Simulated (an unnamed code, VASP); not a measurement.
## TiPb3 in two plane-wave programs

Aim: how closely do two programs agree when they are given the same cell, functional and k mesh? The cell is invented: As first built, before any earlier steps moved the atoms: it takes the Pb structure with some of its atoms replaced by other elements, volume scaled by an estimate. It may not be a known or stable phase. The cell comes out of the VASP series on this material, whose earlier steps may have relaxed, scaled or displaced it; both programs get it as it stands.

Method: plane waves, with VASP 6.6.1 beside it; single point at PBE and single point at PBE, spin-orbit coupling, in the unnamed code.

### Step 1. The structure

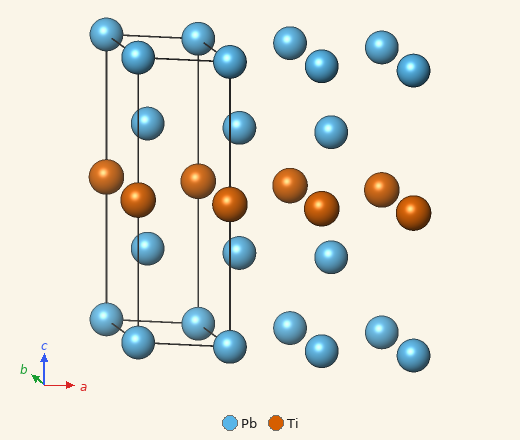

The cell as given, slightly off an axis (lead blue, titanium orange). 3×1×1 cells are drawn. Some periodic images of atoms are drawn too.

### Step 2. The unnamed code: single point, PBE

The unnamed code runs on its default PAW (the set named soft_2) files.

A single point gives forces, pressure and levels at one fixed geometry, so differences don't come from the geometry; what else differs is listed under the comparison.

Contents of input.yaml:

```yaml
crystal:
  lattice:
    - [3.3967984255, -4.8e-09, 0.0]
    - [-1.698399723, 2.9417141268, 0.0]
    - [0.0, 0.0, 10.7615851698]
  atoms:
    - { symbol: Pb, position: [0.0, 0.0, 0.0] }
    - { symbol: Pb, position: [0.33333333, 0.66666667, 0.7195089383] }
    - { symbol: Pb, position: [0.33333333, 0.66666667, 0.2804910617] }
    - { symbol: Ti, position: [0.0, 0.0, 0.5] }
hamiltonian:
  xc: pbe
  pseudopotentials: { kind: paw }
kpoints:
  mp_grid: { grid: [7, 7, 2] }
scf:
  occupations: { method: fermi_dirac, width: 0.05 }
  n_extra_bands: 5
output:
  forces: true
  stress: true
  eigenvalues: true
  write_density: true
  write_potential: true
  elf: true
  volumetric_format: npy
```

On the command line:

```bash
dft run input.yaml --threads 2 --pin off --max-ram 4608MiB --backend cpu --events-out ev --progress --plain --runs-dir out
```

Numbers of over 12 decimals in the logs are rounded to 6 here.

What it wrote:

```text
Warning: the atoms were moved onto the symmetric positions of the space group found under crystal.symmetry.tolerance 1.0e-5 (fractional; no operation is sought that the atoms, as they stand in a round, miss by more than twice it, and no atom is moved by as much as it), and the run uses the moved positions. Before a round's move an operation carried an atom to 1.70e-8 Å from where it should land, the largest such dist [...]
scf.n_extra_bands = 5 over 27 filled bands (N_el = 54.0): the run solves 32 bands
Engine: dft, aarch64-unknown-linux-gnu
Pseudopotentials: kind: paw
Pseudopotential: Pb, paw, valence charge 14, recommended cutoff 420 eV (normal), Pb.paw
Pseudopotential: Ti, paw, valence charge 12, recommended cutoff 420 eV (normal), Ti.paw
Functional definition: PBE
  parameter kappa = 0.804
  parameter beta = 0.066725
  exchange = pbe_x(kappa = kappa, mu = beta*pi^2/3)
  correlation = pbe_c(beta = beta)
Crystal: 4 atoms, lattice volume = 107.534 Å³
Basis set: ecut = 420 eV, 2123 PW (Γ), exchange–correlation on 48×48×144 points (8 copies of the dense FFT grid, shifted against one another)
Bands: 32, of which v1, the nominal top of the filled ones, is band 27 counted from 1 (26 counted from 0)
Symmetry: 12 space group operations
Space group: P-6m2 (ITA 187), of the structure as read, at distance tolerance 4.8e-5 Å
k-points: 16 of 98 (time reversal used)
Non-local potential: Pb, projectors of the file, l = 0: 2, l = 1: 2, l = 2: 2, l = 3: 2
Non-local potential: Ti, projectors of the file, l = 0: 3, l = 1: 2, l = 2: 3, l = 3: 1
PAW form: soft (Blöchl's): semilocal exchange-correlation on the pseudo side does not see the compensation charge
PAW one-centre angular grid: Pb, 590 points (default); XC on 64 Gauss nodes
PAW one-centre angular grid: Ti, 590 points (default); XC on 64 Gauss nodes
Initial density: superposition of atomic densities (neutral atoms: chi_scale 0, normalization atom), corrected by the library's trained network
Initial wavefunctions: pseudopotential atomic-orbital guess
Functional: x = pbe(κ = 0.804, μ = 0.219515), c = pbe(β = 0.066725)
SCF iter   1: F=—  HF=-38218.231555 eV  |F-HF|=—  |Δ(HF+E_count)|=         —  Δρ=1.95e-3  dr2=2.27e-2  ethr=1.77e-3  ⟨swp⟩=6.8  Hψ=2282  notcnv=0
preconditioner: auto → Kerker (q_TF=auto, 2.432 Å⁻¹)  [metal: Δε(μ)=0.005 eV  Ē_g=13.775 eV  σ=0.050 eV  W_gap=0.03  n_scr=26 (ndim 8)  ℏωp=24.3 eV  f_vac=0.000  D(μ)=4.85/eV (n_scr^D=50)]
SCF iter   2: F=—  HF=-38218.232260 eV  |F-HF|=—  |Δ(HF+E_count)|=   7.06e-4  Δρ=1.22e-3  dr2=9.09e-3  ethr=4.20e-5  ⟨swp⟩=1.6  Hψ=666  notcnv=0
SCF iter   3: F=—  HF=-38218.231910 eV  |F-HF|=—  |Δ(HF+E_count)|=   3.51e-4  Δρ=2.15e-4  dr2=1.37e-4  ethr=1.68e-5  ⟨swp⟩=1.8  Hψ=540  notcnv=0
SCF iter   4: F=—  HF=-38218.231910 eV  |F-HF|=—  |Δ(HF+E_count)|=   4.61e-7  Δρ=8.47e-5  dr2=9.12e-6  ethr=2.53e-7  ⟨swp⟩=2.2  Hψ=665  notcnv=0
SCF iter   5: F=—  HF=-38218.231952 eV  |F-HF|=—  |Δ(HF+E_count)|=   4.21e-5  Δρ=2.01e-5  dr2=7.45e-7  ethr=1.69e-8  ⟨swp⟩=2.2  Hψ=706  notcnv=0
SCF iter   6: F=—  HF=-38218.231952 eV  |F-HF|=—  |Δ(HF+E_count)|=   6.80e-8  Δρ=8.43e-6  dr2=3.06e-7  ethr=1.85e-10  ⟨swp⟩=11.3  Hψ=3887  notcnv=0
SCF iter   7: F=-38218.231952 eV  HF=-38218.231952 eV  |F-HF|=3.83e-9  |Δ(HF+E_count)|=   7.55e-9  Δρ=1.97e-6  dr2=9.03e-9  ethr=1.85e-10  ⟨swp⟩=7.0  Hψ=3117  notcnv=0
SCF 1 converged in 7 iterations: F = -38218.231952 eV  dr2 = 9.03e-9
  greatest PAW one-centre occupation: 0.999 electrons in one spin orbital (limit 2), on the Ti atom at site 3 (counted from 0), in its partial waves of l = 0
SCF converged after 7 iterations
Free energy (F): -38218.231952 eV
Harris-Foulkes:  -38218.231952 eV  (|F-HF|=3.83e-9)
Internal energy: -38218.193694 eV  (E = F + TS)
E sigma→0 (E₀):  -38218.212823 eV
Entropy (-TS):   -0.038258 eV (-9.565 meV/atom)
Fermi energy:    11.413337 eV
--- Per-component energies (eV) ---
  E_band       = -271.957584
  E_kinetic    = 1139.155805
  E_local      = -3993.667799  (includes V_loc(G=0)·N_el)
  E_nonlocal   = 1058.817381
  E_hartree    = 1611.187017
  E_xc         = -758.307768
  E_vxc        = -517.752399  (∫ρ·V_xc dr)
  E_paw        = -32267.855545  (= ΣΔE_a)
  E_vpaw       = -1180.886407  (= ΣTr[D̂ρ^β])
  E_aug_tail   = 0.000273  (compensation charges beyond the density's cutoff)
  E_ewald      = -5007.523057
  E_smearing   = -0.038258  (= −TS)
  E_closure    = 0.000000  (closes the sum)
  Σ components = -38218.231952   (vs F -38218.231952, Δ=0.00e0)
--- Forces (eV/Å), atoms counted from 1 ---
  atom   1  Pb    -0.00000000     0.00000000     0.00000000
  atom   2  Pb    -0.00000000     0.00000000    -0.01221399
  atom   3  Pb    -0.00000000     0.00000000     0.01221399
  atom   4  Ti    -0.00000000     0.00000000     0.00000000
  max |Σ_I F_I| component: 2.87e-16 eV/Å
--- Stress (GPa, compression-positive) ---
        0.164312       0.000000      -0.000000
        0.000000       0.164312      -0.000000
       -0.000000      -0.000000       0.184486
  P = ⅓ Tr σ = 0.1710 GPa (1.710 kbar)
--- Band table (eV; the first three rows and the last of 16) ---
  k-point 0: bands = [... 23 lower, 7.8810, 11.2715, 11.9449, 11.9449, 12.6299, 12.6299, 14.0591, 16.8646, ... 1 higher]
  k-point 1: bands = [... 23 lower, 10.1865, 10.3996, 11.9450, 11.9450, 12.6298, 12.6298, 12.8585, 18.2962, ... 1 higher]
  k-point 2: bands = [... 23 lower, 8.2320, 11.4173, 11.6535, 12.1595, 12.3772, 12.5256, 14.3267, 15.1927, ... 1 higher]
  k-point 15: bands = [... 23 lower, 9.0345, 9.1953, 10.0814, 10.3840, 10.4166, 11.0323, 11.9978, 12.1385, ... 1 higher]
```

Wall time 6.6 s (2 threads of Arm Neoverse N1, shared host); peak memory 0.36 GiB; 13 s of CPU time.

The run ends at a pressure of 0.17 GPa, with forces up to 0.012 eV/Å.

### Step 3. VASP: single point, PBE

The same cell, functional, mesh and smearing now go to VASP, with its own data sets and cutoff.

Lines of VASP's logs that name or quote its potential files are left out.

Contents of INCAR:

```
SYSTEM = TiPb3
PREC = Accurate
ENCUT = 400
EDIFF = 1E-06
NELM = 100
ISMEAR = -1
SIGMA = 0.05
LREAL = .FALSE.
ALGO = Normal
GGA = PE
LORBIT = 11
LWAVE = .FALSE.
LCHARG = .TRUE.
ISIF = 2
LELF = .TRUE.
LVHAR = .TRUE.
```

Contents of POSCAR:

```
TiPb3
1.0
    3.3967984255     -0.0000000048      0.0000000000
   -1.6983997230      2.9417141268      0.0000000000
    0.0000000000      0.0000000000     10.7615851698
Pb Ti
3 1
Direct
    0.0000000000      0.0000000000      0.0000000000
    0.3333333300      0.6666666700      0.7195089383
    0.3333333300      0.6666666700      0.2804910617
    0.0000000000      0.0000000000      0.5000000000
```

Contents of KPOINTS:

```
Automatic mesh
0
Gamma
7 7 2
0 0 0
```

The projector-augmented-wave data sets are Pb_d and Ti_sv (PBE family, release 64).

On the command line:

```bash
mpirun -np 2 vasp_std
```

What it wrote:

```text
[banner, memory and clock lines left out]
running    2 mpi-ranks, on    1 nodes
 distrk:  each k-point on    2 cores,    1 groups
 distr:  one band on    1 cores,    2 groups

 POSCAR found type information on POSCAR PbTi
 POSCAR found :  2 types and       4 ions
 LDA part: xc-table for (Slater+PW92), standard interpolation
 POSCAR, INCAR and KPOINTS ok, starting setup
 FFT: planning ... GRIDC
 FFT: planning ... GRID_SOFT
 FFT: planning ... GRID
 WAVECAR not read
 entering main loop
       N       E                     dE             d eps       ncg     rms          rms(c)
DAV:   1     0.616726428615E+03    0.61673E+03   -0.23717E+04  1024   0.176E+03
DAV:   2     0.408553679225E+02   -0.57587E+03   -0.56991E+03  1048   0.510E+02
DAV:   3    -0.153078485968E+02   -0.56163E+02   -0.55705E+02  1512   0.194E+02
DAV:   4    -0.192263322757E+02   -0.39185E+01   -0.39044E+01  1584   0.452E+01
DAV:   5    -0.194734554177E+02   -0.24712E+00   -0.24711E+00  1472   0.680E+00    0.812E+00
DAV:   6    -0.200207340123E+02   -0.54728E+00   -0.35868E+01  1464   0.215E+01    0.111E+01
DAV:   7    -0.179165295553E+02    0.21042E+01   -0.20668E+01  1456   0.189E+01    0.223E+00
DAV:   8    -0.178498305253E+02    0.66699E-01   -0.10010E+00  1152   0.580E+00    0.802E-01
DAV:   9    -0.178511755607E+02   -0.13450E-02   -0.25291E-01  1600   0.243E+00    0.962E-01
DAV:  10    -0.178430252668E+02    0.81503E-02   -0.12725E-01  1288   0.169E+00    0.231E-01
DAV:  11    -0.178421053348E+02    0.91993E-03   -0.94466E-03  1304   0.490E-01    0.543E-02
DAV:  12    -0.178421449849E+02   -0.39650E-04   -0.55138E-04  1416   0.133E-01    0.491E-02
DAV:  13    -0.178421217861E+02    0.23199E-04   -0.10918E-04  1376   0.592E-02    0.150E-02
DAV:  14    -0.178421207932E+02    0.99298E-06   -0.68414E-06  1168   0.151E-02
   1 F= -.17842121E+02 E0= -.17823018E+02  d E =-.382060E-01
```

OUTCAR, selected parts (step 3):

```text
ion  position               nearest neighbor table
   1  0.000  0.000  0.000-   2 3.60   3 3.60   2 3.60   3 3.60   2 3.60   3 3.60
   2  0.333  0.667  0.720-   4 3.07   4 3.07   4 3.07   1 3.60   1 3.60   1 3.60
   3  0.333  0.667  0.280-   4 3.07   4 3.07   4 3.07   1 3.60   1 3.60   1 3.60
   4  0.000  0.000  0.500-   2 3.07   3 3.07   2 3.07   3 3.07   2 3.07   3 3.07

  LATTYP: Found a hexagonal cell.
 ALAT       =     3.3967984255
 C/A-ratio  =     3.1681553692

 Subroutine GETGRP returns: Found 12 space group operations
 (whereof 12 operations were pure point group operations)

The static configuration has the point symmetry D_3h.

 Found     16 irreducible k-points:

   k-points           NKPTS =     16   k-points in BZ     NKDIM =     16   number of bands    NBANDS=     32

   dimension x,y,z NGX =    24 NGY =   24 NGZ =   70
   dimension x,y,z NGXF=    48 NGYF=   48 NGZF=  140

   ENCUT  =  400.0 eV  29.40 Ry    5.42 a.u.   5.54  5.54 17.55*2*pi/ulx,y,z

   NELECT =      54.0000    total number of electrons

 k-points in reciprocal lattice and weights: Automatic mesh
   0.00000000  0.00000000  0.00000000       0.010
   0.14285714  0.00000000  0.00000000       0.061
   0.28571429  0.00000000  0.00000000       0.061
   0.42857143  0.00000000  0.00000000       0.061
   0.14285714  0.14285714  0.00000000       0.061
   0.28571429  0.14285714  0.00000000       0.122
   0.42857143  0.14285714  0.00000000       0.061
   0.28571429  0.28571429  0.00000000       0.061
   0.00000000  0.00000000  0.50000000       0.010
[...]
0.42857143  0.14285714  0.50000000       0.061
   0.28571429  0.28571429  0.50000000       0.061

 average (electrostatic) potential at core
       1 -90.1412       2 -89.7405       3 -89.7405       4 -73.8395

 E-fermi :   7.4980

 k-point     1 :       0.0000    0.0000    0.0000
  band No.  band energies     occupation
    ...
     21      -3.0725      2.00000
     22      -2.3065      2.00000
     23       3.9070      2.00000
     24       3.9681      2.00000
     25       7.3577      1.88602
     26       8.0271      0.00005
     27       8.0271      0.00005
     28       8.7080      0.00000
     29       8.7080      0.00000
     30      10.1442      0.00000
    ...

 k-point     2 :       0.1429    0.0000    0.0000
  band No.  band energies     occupation
    ...
     21      -2.7247      2.00000
     22      -1.9603      2.00000
     23       4.2875      2.00000
     24       4.3191      2.00000
     25       7.5033      0.94765
     26       7.7366      0.01680
     27       8.2415      0.00000
     28       8.4567      0.00000
     29       8.6041      0.00000
     30      10.4106      0.00000
    ...

 k-point     3 :       0.2857    0.0000    0.0000
  band No.  band energies     occupation
    ...
     23       5.1794      2.00000
     24       5.2088      2.00000
     25       6.5480      2.00000
     26       7.3170      1.94783
     27       7.4261      1.61675
     28       8.1826      0.00000
     29       8.3561      0.00000
     30       8.7830      0.00000
     31       8.7932      0.00000
     32       9.5211      0.00000

  Total        0.0369936      0.0369936      0.0366561     -0.0000000      0.0000000      0.0000000
  in kB        0.5511760      0.5511761      0.5461476     -0.0000001      0.0000000      0.0000000
  external PRESSURE =       0.5494999 kB  Pullay stress =       0.0000000 kB

  energy-cutoff  :      400.00
  volume of cell :      107.53
      direct lattice vectors                 reciprocal lattice vectors
     3.396798426 -0.000000005  0.000000000     0.294394861  0.169968980  0.000000000
    -1.698399723  2.941714127  0.000000000     0.000000000  0.339937859  0.000000000
     0.000000000  0.000000000 10.761585170     0.000000000  0.000000000  0.092923113

 POSITION                                       TOTAL-FORCE (eV/Angst)
 -----------------------------------------------------------------------------------
      0.00000      0.00000      0.00000        -0.000000      0.000000      0.000000
     -0.00000      1.96114      7.74306        -0.000000     -0.000000     -0.008450
     -0.00000      1.96114      3.01853         0.000000     -0.000000      0.008450
      0.00000      0.00000      5.38079         0.000000      0.000000      0.000000
 -----------------------------------------------------------------------------------
    total drift:                                0.000025     -0.000013     -0.000000

  FREE ENERGIE OF THE ION-ELECTRON SYSTEM (eV)
  ---------------------------------------------------
  free  energy   TOTEN  =       -17.8421207932 eV

  energy  without entropy=      -17.8039148138  energy(sigma->0) =      -17.82301780

 total charge
# of ion       s       p       d       tot
------------------------------------------
    1        1.416   0.704   9.818  11.938
    2        1.343   0.886   9.811  12.039
    3        1.343   0.886   9.811  12.039
    4        2.163   6.054   1.855  10.072
--------------------------------------------------
tot          6.266   8.529  31.294  46.089

[... 3 further parts left out ...]
```

The run ends at a pressure of 0.05 GPa, with forces up to 0.0084 eV/Å.

### Step 4. Differences

Known differences besides the PAW data sets themselves: the cutoff is 420 eV in the unnamed code and 400 eV in VASP; VASP leaves aspherical gradient terms in its spheres out (LASPH is not set), the unnamed code keeps them. Total energies have different zeros and are not compared.

The two programs side by side:

| quantity | unnamed code | VASP | difference |
| --- | --- | --- | --- |
| pressure (GPa) | 0.17 | 0.05 | +0.12 |

At this near-relaxed geometry the largest component of a force difference is 4 meV/Å.

### Step 5. The unnamed code: single point, PBE, spin-orbit coupling

A single point gives forces, pressure and levels at one fixed geometry, so differences don't come from the geometry; what else differs is listed under the comparison.

Contents of input.yaml:

```yaml
crystal:
  lattice:
    - [3.39679843, 0.0, 0.0]
    - [-1.6983997291, 2.9417141279, 0.0]
    - [0.0, 0.0, 10.76158517]
  atoms:
    - { symbol: Pb, position: [0.0, 0.0, 0.0] }
    - { symbol: Pb, position: [0.33333333, 0.66666667, 0.7195089383] }
    - { symbol: Pb, position: [0.33333333, 0.66666667, 0.2804910617] }
    - { symbol: Ti, position: [0.0, 0.0, 0.5], spin: 1.0, spin_axis: [0.0, 0.0, 1.0] }
hamiltonian:
  xc: pbe
  pseudopotentials: { kind: paw_fr }
magnetization:
  noncollinear: true
  spin_orbit: true
kpoints:
  mp_grid: { grid: [5, 5, 2] }
scf:
  occupations: { method: methfessel_paxton, width: 0.1 }
  n_extra_bands: 10
output:
  forces: true
  stress: true
  eigenvalues: true
```

On the command line:

```bash
dft run input.yaml --threads 2 --pin off --max-ram 4608MiB --backend cpu --events-out ev --progress --plain --runs-dir out
```

What it wrote:

```text
[...]
k-point 1: bands = [... 50 lower, 11.5187, 11.5375, 12.0823, 12.0930, 12.3008, 12.3471, 12.4786, 12.6754, ... 6 higher]
  k-point 2: bands = [... 50 lower, 11.4623, 11.6325, 11.9253, 11.9261, 12.1469, 12.1472, 12.4703, 12.4849, ... 6 higher]
  k-point 13: bands = [... 50 lower, 9.9904, 10.2366, 10.4497, 10.8927, 10.9171, 11.0829, 11.2281, 11.4288, ... 6 higher]
[key lines of the parts left out:]
SCF converged after 18 iterations
Magnetization: |M| = 0.7006 μB,  M = (-0.0000, +0.0000, +0.7006) μB
Free energy (F): -38334.351841 eV
Fermi energy:    11.304821 eV
P = ⅓ Tr σ = 0.3831 GPa (3.831 kbar)
```

The job ended after 58 s (2 threads; peak memory 0.79 GiB).

The run ends at a pressure of 0.38 GPa, with forces up to 0.058 eV/Å.

[end of part 1 of 2]

[Lines on the potential files, build, host, timing and source positions are cut from VASP's logs without a mark.]

[Logs are printed without paths, hosts, clocks, repeated set-up lines and the standing remarks that a program may print on its own settings, such as how far it seeks lower states.]

[Hosts, paths, dates, database ids (printed as entryN), source tags and the programs' standing remarks are cut or masked in the printed files.]
